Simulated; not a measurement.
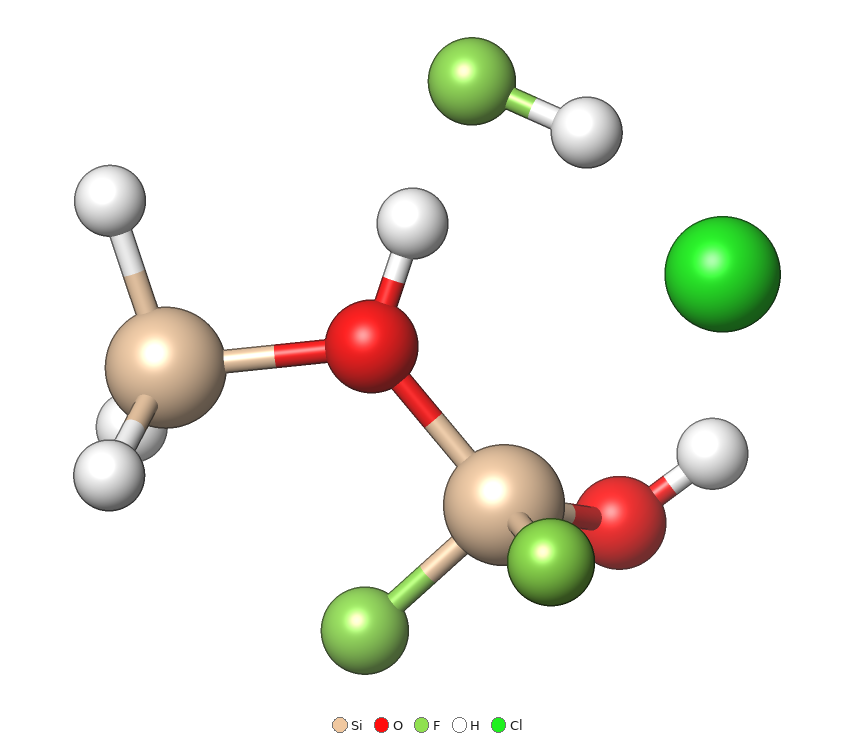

The computed structure is the end point of a PBE0-D4/def2-TZVP saddle-point search. Properties computed with RKS PBE0-D4/def2-TZVPP.

**Estimate the LUMO energy (Kohn–Sham orbital).**

−1.09 eV.

**What is the HOMO energy (Kohn–Sham orbital)?**

−8.54 eV.

Time and hardware: the PBE0-D4/def2-TZVPP run behind this needed 6.5 s (wall time) on one NVIDIA H100 GPU, with 4 threads of AMD EPYC 7R13. Shared host and GPU; development build.
